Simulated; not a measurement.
## Geometry relaxation of SiNH5

System: SiNH5.
Method: RKS PBE0/def2-SVP.

The input holds or restrains some coordinates. It belongs to a series of runs on one base structure; here: pulled along the bonds that form and break, towards end A. Figures and captions count atoms from 1; the log counts them from 0 in places.

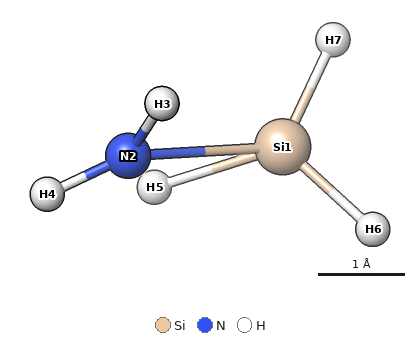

The structure as given in the input (ball-and-stick view, seen at a tilt; atoms are numbered from 1 in the order of the input). Bond lengths as drawn: H–N 1.06 Å, H–Si 1.46 to 1.66 Å and N–Si 2.02 Å.

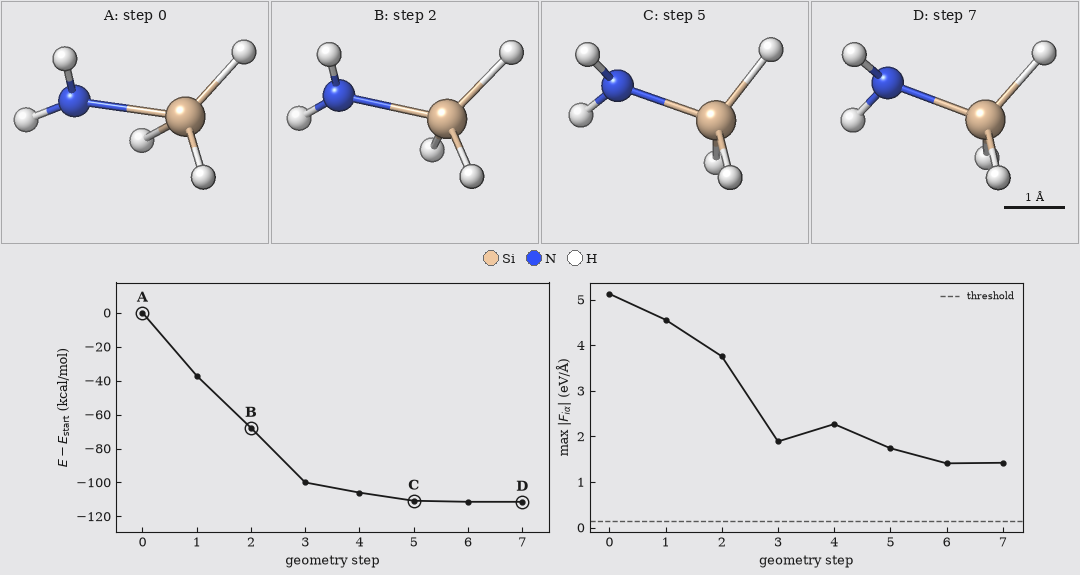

Frames of the restrained relaxation (ball-and-stick view, seen at a tilt) above the curves, on which the letters mark them (the first geometry is step 0 here and step 1 in the log).

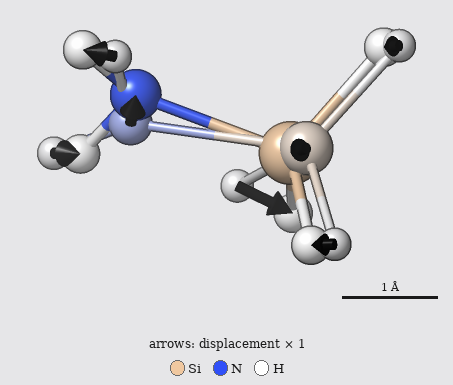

Start (faint) and end (solid) with the displacements as black arrows, at true length (ball-and-stick view, seen at a tilt). The two geometries are laid on each other by the best rigid fit. After 7 geometry steps the energy has fallen by 111.4 kcal/mol. Largest force component: 5.1 eV/Å at the start, 1.4 eV/Å at the end. The largest move after the best rigid fit is that of H5, 0.66 Å. Largest moves by element: H 0.66 Å, N 0.38 Å, Si 0.30 Å. Among the contacts that change: Si1–N2 2.020 → 1.769 Å, Si1–H5 1.660 → 1.458 Å, N2–H3 1.060 → 1.015 Å, Si1–H6 1.459 → 1.499 Å. Among the angles that change: N2–Si1–H5 45.6° → 90.5°, Si1–N2–H4 151.6° → 114.4°, Si1–N2–H3 87.0° → 123.2°. (Atoms are counted from 1 in the order of the input.)

These pictures come from the run below.

### Input file
```yaml
crystal:
  periodic: [false, false, false]
  atoms:
    - { symbol: Si, position_ang: [0.0, 0.0, 0.0] }
    - { symbol: "N", position_ang: [1.1383, 0.0, 1.6687] }
    - { symbol: H, position_ang: [0.2613, -0.2713, 2.1987] }
    - { symbol: H, position_ang: [2.0153, 0.2713, 2.1987] }
    - { symbol: H, position_ang: [1.6341, 0.0, 0.2923] }
    - { symbol: H, position_ang: [-0.6877, 1.1914, -0.4862] }
    - { symbol: H, position_ang: [-0.6877, -1.1914, -0.4862] }
basis:
  gaussian: { orbitals: def2-SVP }
hamiltonian:
  xc: pbe0
relax:
  f_tol: 0.15
  max_steps: 25
  restrain:
    - { distance: [1, 4], at: 2.26, k: 30.0 }
    - { distance: [0, 1], at: 1.82, k: 30.0 }
    - { distance: [0, 4], at: 1.46, k: 30.0 }
```

Run as:
```bash
dft run input.yaml --threads 1 --pin off --max-ram 2048MiB --backend cpu --events-out ev --progress --plain --runs-dir out
```

### Log
```
The last accepted step is kept in [file] (removed where the run ends without a failure and the disk answers)
Engine: dft, x86_64-unknown-linux-gnu
Functional definition: PBE0
  parameter a = 0.25
  parameter kappa = 0.804
  parameter beta = 0.06672455060314922
  exchange = (1 - a)*pbe_x(kappa = kappa, mu = beta*pi^2/3) + a*exact_x
  correlation = pbe_c(beta = beta)
610 factors; integrals over basis functions are off by at most 5.2e-4 eV
mean field evaluation 1: about -9429.7161 eV, gradient 5.1e1 eV
mean field evaluation 2: about -9408.5642 eV, gradient 9.9e1 eV
mean field evaluation 4: about -9435.3980 eV, gradient 4.7e0 eV
mean field evaluation 8: about -9435.4846 eV, gradient 1.0e-1 eV
mean field -9435.48459780 eV, -346.7476633682 hartree, gradient 1.4e-5 eV, S^2 0.000000; 0 other end points of the search recorded, 0 dependent functions left out
the calculation of the forces begins
reference -9435.48461968 eV, -346.7476641721 hartree; 13, 13 occupied and 44, 44 virtual orbitals, 610 factors
relax step   1: F+E_penalty+E_count = -9435.48459780 eV  Δ(F+E_penalty+E_count) = +0.000e0 eV  max|allowed force component| = 5.126e0 eV/Å  E_restraint = 10.72879523 eV  max|allowed force component, restraints' pulls added| = 2.635e1 eV/Å  Δτ_max = 0.0000 Å  (24 SCF iters, accepted)
  distance N 1 - H 4 = 1.4630 Å
  distance Si 0 - N 1 = 2.0200 Å
  distance Si 0 - H 4 = 1.6600 Å
these checks for a lower state are left out or cut short: starts, cluster_reference, orbital_swaps, neighbouring_geometries, increment
610 factors; integrals over basis functions are off by at most 4.9e-4 eV
mean field evaluation 16: about -9436.5190 eV, gradient 1.0e1 eV
mean field -9437.09491733 eV, -346.8068415190 hartree, gradient 1.2e-5 eV, S^2 0.000000; 0 other end points of the search recorded, 0 dependent functions left out
the calculation of the forces begins
reference -9437.09493984 eV, -346.8068423465 hartree; 13, 13 occupied and 44, 44 virtual orbitals, 610 factors
relax step   2: F+E_penalty+E_count = -9437.09491733 eV  Δ(F+E_penalty+E_count) = -1.610e0 eV  max|allowed force component| = 4.558e0 eV/Å  E_restraint = 4.19794274 eV  max|allowed force component, restraints' pulls added| = 1.729e1 eV/Å  Δτ_max = 0.1949 Å  (28 SCF iters, accepted)
  distance N 1 - H 4 = 1.7638 Å
  distance Si 0 - N 1 = 1.9743 Å
  distance Si 0 - H 4 = 1.5590 Å
these checks for a lower state are left out or cut short: starts, cluster_reference, orbital_swaps, neighbouring_geometries, increment
610 factors; integrals over basis functions are off by at most 7.1e-4 eV
mean field -9438.42683272 eV, -346.8557885069 hartree, gradient 1.4e-5 eV, S^2 0.000000; 0 other end points of the search recorded, 0 dependent functions left out
the calculation of the forces begins
reference -9438.42685603 eV, -346.8557893635 hartree; 13, 13 occupied and 44, 44 virtual orbitals, 610 factors
relax step   3: F+E_penalty+E_count = -9438.42683272 eV  Δ(F+E_penalty+E_count) = -1.332e0 eV  max|allowed force component| = 3.757e0 eV/Å  E_restraint = 0.84691790 eV  max|allowed force component, restraints' pulls added| = 8.299e0 eV/Å  Δτ_max = 0.1960 Å  (25 SCF iters, accepted)
  distance N 1 - H 4 = 2.0412 Å
  distance Si 0 - N 1 = 1.8976 Å
  distance Si 0 - H 4 = 1.5105 Å
these checks for a lower state are left out or cut short: starts, cluster_reference, orbital_swaps, neighbouring_geometries, increment
610 factors; integrals over basis functions are off by at most 7.2e-4 eV
mean field evaluation 32: about -9439.8215 eV, gradient 6.0e-4 eV
mean field -9439.82146583 eV, -346.9070403283 hartree, gradient 1.2e-5 eV, S^2 0.000000; 0 other end points of the search recorded, 0 dependent functions left out
the calculation of the forces begins
reference -9439.82148932 eV, -346.9070411918 hartree; 13, 13 occupied and 44, 44 virtual orbitals, 610 factors
relax step   4: F+E_penalty+E_count = -9439.82146583 eV  Δ(F+E_penalty+E_count) = -1.395e0 eV  max|allowed force component| = 1.888e0 eV/Å  E_restraint = 0.02317896 eV  max|allowed force component, restraints' pulls added| = 1.736e0 eV/Å  Δτ_max = 0.1949 Å  (25 SCF iters, accepted)
  distance N 1 - H 4 = 2.2558 Å
  distance Si 0 - N 1 = 1.7977 Å
  distance Si 0 - H 4 = 1.4921 Å
these checks for a lower state are left out or cut short: starts, cluster_reference, orbital_swaps, neighbouring_geometries, increment
610 factors; integrals over basis functions are off by at most 7.2e-4 eV
mean field -9440.08092909 eV, -346.9165754276 hartree, gradient 1.3e-5 eV, S^2 0.000000; 0 other end points of the search recorded, 0 dependent functions left out
the calculation of the forces begins
reference -9440.08095270 eV, -346.9165762949 hartree; 13, 13 occupied and 44, 44 virtual orbitals, 610 factors
relax step   5: F+E_penalty+E_count = -9440.08092909 eV  Δ(F+E_penalty+E_count) = -2.595e-1 eV  max|allowed force component| = 2.270e0 eV/Å  E_restraint = 0.03302703 eV  max|allowed force component, restraints' pulls added| = 1.026e0 eV/Å  Δτ_max = 0.1596 Å  (24 SCF iters, accepted)
  distance N 1 - H 4 = 2.2803 Å
  distance Si 0 - N 1 = 1.7814 Å
  distance Si 0 - H 4 = 1.4772 Å
these checks for a lower state are left out or cut short: starts, cluster_reference, orbital_swaps, neighbouring_geometries, increment
610 factors; integrals over basis functions are off by at most 6.6e-4 eV
mean field -9440.28904880 eV, -346.9242236858 hartree, gradient 3.0e-6 eV, S^2 0.000000; 0 other end points of the search recorded, 0 dependent functions left out
the calculation of the forces begins
reference -9440.28907242 eV, -346.9242245538 hartree; 13, 13 occupied and 44, 44 virtual orbitals, 610 factors
relax step   6: F+E_penalty+E_count = -9440.28904880 eV  Δ(F+E_penalty+E_count) = -2.081e-1 eV  max|allowed force component| = 1.740e0 eV/Å  E_restraint = 0.08485516 eV  max|allowed force component, restraints' pulls added| = 6.728e-1 eV/Å  Δτ_max = 0.1047 Å  (26 SCF iters, accepted)
  distance N 1 - H 4 = 2.3119 Å
  distance Si 0 - N 1 = 1.7657 Å
  distance Si 0 - H 4 = 1.4642 Å
these checks for a lower state are left out or cut short: starts, cluster_reference, orbital_swaps, neighbouring_geometries, increment
610 factors; integrals over basis functions are off by at most 6.5e-4 eV
mean field -9440.31578088 eV, -346.9252060713 hartree, gradient 5.6e-5 eV, S^2 0.000000; 0 other end points of the search recorded, 0 dependent functions left out
the calculation of the forces begins
reference -9440.31580445 eV, -346.9252069376 hartree; 13, 13 occupied and 44, 44 virtual orbitals, 610 factors
relax step   7: F+E_penalty+E_count = -9440.31578088 eV  Δ(F+E_penalty+E_count) = -2.673e-2 eV  max|allowed force component| = 1.409e0 eV/Å  E_restraint = 0.06926562 eV  max|allowed force component, restraints' pulls added| = 2.876e-1 eV/Å  Δτ_max = 0.0973 Å  (21 SCF iters, accepted)
  distance N 1 - H 4 = 2.3024 Å
  distance Si 0 - N 1 = 1.7669 Å
  distance Si 0 - H 4 = 1.4579 Å
these checks for a lower state are left out or cut short: starts, cluster_reference, orbital_swaps, neighbouring_geometries, increment
610 factors; integrals over basis functions are off by at most 6.6e-4 eV
mean field -9440.31646584 eV, -346.9252312432 hartree, gradient 1.4e-5 eV, S^2 0.000000; 0 other end points of the search recorded, 0 dependent functions left out
the calculation of the forces begins
reference -9440.31648942 eV, -346.9252321098 hartree; 13, 13 occupied and 44, 44 virtual orbitals, 610 factors
relax step   8: F+E_penalty+E_count = -9440.31646584 eV  Δ(F+E_penalty+E_count) = -6.850e-4 eV  max|allowed force component| = 1.421e0 eV/Å  E_restraint = 0.06617994 eV  max|allowed force component, restraints' pulls added| = 7.826e-2 eV/Å  Δτ_max = 0.0289 Å  (21 SCF iters, accepted)
  distance N 1 - H 4 = 2.3020 Å
  distance Si 0 - N 1 = 1.7686 Å
  distance Si 0 - H 4 = 1.4578 Å
610 factors; integrals over basis functions are off by at most 6.6e-4 eV
mean field evaluation 64: about -9440.2627 eV, gradient 4.3e0 eV
mean field -9440.31646584 eV, -346.9252312432 hartree, gradient 1.4e-5 eV, S^2 0.000000; 1 other end points of the search recorded, 0 dependent functions left out
the calculation of the forces begins
reference -9440.31648942 eV, -346.9252321098 hartree; 13, 13 occupied and 44, 44 virtual orbitals, 610 factors
Total energy: -9440.31648942 eV, -346.9252321098 hartree
Atom 0 at     0.283699    -0.002686     0.093701 Å, force     0.458126    -0.211832     1.421028 eV/Å
Atom 1 at     0.826858    -0.192633     1.766037 Å, force    -0.916538     0.026959    -0.281510 eV/Å
Atom 2 at     0.195891    -0.173067     2.560799 Å, force    -0.006751     0.008804     0.000849 eV/Å
Atom 3 at     1.682632     0.303012     1.986594 Å, force     0.020348     0.016030     0.012734 eV/Å
Atom 4 at     1.666906     0.032518    -0.365320 Å, force     0.427999     0.133956    -1.145762 eV/Å
Atom 5 at    -0.489848     1.224015    -0.287367 Å, force     0.010275     0.009267    -0.000517 eV/Å
Atom 6 at    -0.492539    -1.191159    -0.368445 Å, force     0.006540     0.016815    -0.006822 eV/Å
Dipole moment:    -0.037558     0.155510     0.182046 e Å
```

### Trajectory as extended XYZ (Å, eV, eV/Å), 8 frames, from step=1 to step=8
```
7
Properties=species:S:1:pos:R:3:forces:R:3 step=1 energy=-9435.48460
Si    0.0000    0.0000    0.0000    5.1264   1.0450  -0.0251
N     1.1383    0.0000    1.6687   -4.2240  -0.8574   1.8359
H     0.2613   -0.2713    2.1987    2.5950   0.3920   0.9939
H     2.0153    0.2713    2.1987   -1.8693  -0.1209  -1.2697
H     1.6341    0.0000    0.2923   -1.2562  -0.3175  -2.7935
H    -0.6877    1.1914   -0.4862   -0.3234   0.6420   0.5265
H    -0.6877   -1.1914   -0.4862   -0.0483  -0.7832   0.7320
7
Properties=species:S:1:pos:R:3:forces:R:3 step=2 energy=-9437.09492
Si    0.0939    0.0096    0.0309    4.5585   0.6039   1.3463
N     1.0522    0.0054    1.7571   -2.1076   0.0492  -1.3015
H     0.2521   -0.2795    2.2473   -0.1491  -0.2863   3.0038
H     1.9840    0.2674    2.1937   -2.1245  -0.4043  -1.1626
H     1.6514   -0.0045    0.0982   -0.6920  -0.0016  -3.1561
H    -0.6827    1.1899   -0.4727    0.1291   0.0882   0.5027
H    -0.6773   -1.1883   -0.4685    0.3855  -0.0490   0.7674
7
Properties=species:S:1:pos:R:3:forces:R:3 step=3 energy=-9438.42683
Si    0.1860    0.0152    0.0886    2.7050   0.3454   1.3704
N     0.9698    0.0166    1.8167    0.1197   0.9270  -3.5156
H     0.2233   -0.2903    2.3197   -1.5925  -0.8452   3.7568
H     1.9441    0.2563    2.1695   -2.3231  -0.6151  -0.8339
H     1.6852   -0.0010   -0.0949   -0.3736   0.1118  -2.3350
H    -0.6721    1.1809   -0.4613    0.6504  -0.3228   0.6575
H    -0.6626   -1.1777   -0.4524    0.8141   0.3989   0.8998
7
Properties=species:S:1:pos:R:3:forces:R:3 step=4 energy=-9439.82147
Si    0.2721    0.0256    0.1188    1.0367   0.0716   0.9173
N     0.8801    0.0297    1.8105   -1.8884  -0.1796  -1.6103
H     0.1712   -0.3085    2.4452    0.6733   0.2163   1.0402
H     1.8485    0.2287    2.0896   -0.9714  -0.3443  -0.0824
H     1.7077    0.0142   -0.2879   -0.2225   0.1338  -1.3744
H    -0.6126    1.1724   -0.4106    0.6390  -0.2305   0.4693
H    -0.5935   -1.1621   -0.3797    0.7334   0.3327   0.6402
7
Properties=species:S:1:pos:R:3:forces:R:3 step=5 energy=-9440.08093
Si    0.3134   -0.0346    0.0428    0.4684   0.5062   2.2696
N     0.8421   -0.0687    1.7436   -1.0509  -0.3575  -0.9014
H     0.1344   -0.2441    2.4465    0.4227   0.1801   0.4391
H     1.7631    0.2421    2.0614   -0.6703  -0.1612  -0.1285
H     1.7289    0.1251   -0.3483    0.0481  -0.2311  -1.3556
H    -0.4992    1.1919   -0.3000    0.1212  -0.1733  -0.2036
H    -0.6092   -1.2117   -0.2601    0.6608   0.2367  -0.1195
7
Properties=species:S:1:pos:R:3:forces:R:3 step=6 energy=-9440.28905
Si    0.2929   -0.0004    0.0781    0.5461  -0.1143   1.5704
N     0.8340   -0.1455    1.7526   -1.7399  -0.1867  -0.0136
H     0.1451   -0.1675    2.5171    0.6728   0.0550  -0.3159
H     1.7357    0.2094    2.0332    0.0257   0.1540   0.0240
H     1.6778    0.1093   -0.3847    0.2962  -0.0514  -1.1533
H    -0.5000    1.2130   -0.3173   -0.0041  -0.0588   0.0104
H    -0.5118   -1.2184   -0.2931    0.2031   0.2022  -0.1221
7
Properties=species:S:1:pos:R:3:forces:R:3 step=7 energy=-9440.31578
Si    0.2838   -0.0017    0.0909    0.5181  -0.2046   1.4089
N     0.8344   -0.1771    1.7607   -1.2422  -0.1259  -0.1922
H     0.1889   -0.1834    2.5468    0.0931   0.0116  -0.0457
H     1.6908    0.2933    2.0126    0.1599   0.1244  -0.0273
H     1.6642    0.0429   -0.3756    0.4220   0.0979  -1.1618
H    -0.4870    1.2242   -0.2967   -0.0184   0.0027   0.0035
H    -0.5015   -1.1981   -0.3527    0.0675   0.0940   0.0146
7
Properties=species:S:1:pos:R:3:forces:R:3 step=8 energy=-9440.31647
Si    0.2837   -0.0027    0.0937    0.4581  -0.2118   1.4210
N     0.8269   -0.1926    1.7660   -0.9165   0.0270  -0.2815
H     0.1959   -0.1731    2.5608   -0.0068   0.0088   0.0008
H     1.6826    0.3030    1.9866    0.0203   0.0160   0.0127
H     1.6669    0.0325   -0.3653    0.4280   0.1340  -1.1458
H    -0.4898    1.2240   -0.2874    0.0103   0.0093  -0.0005
H    -0.4925   -1.1912   -0.3684    0.0065   0.0168  -0.0068
```

### Key numbers

| quantity | value |
| --- | --- |
| outcome | converged under the restraints of the input |
| total energy | −9440.3165 eV |
| mean-field energy | −9440.3165 eV |
| largest force (length of the vector) at the end, held atoms and coordinates included | 1.508 eV/Å |
| hardware | 1 thread of AMD EPYC (Zen 5), 32 GiB of memory available, shared host |
| wall time | 5 s |
| peak memory | 0.13 GiB |
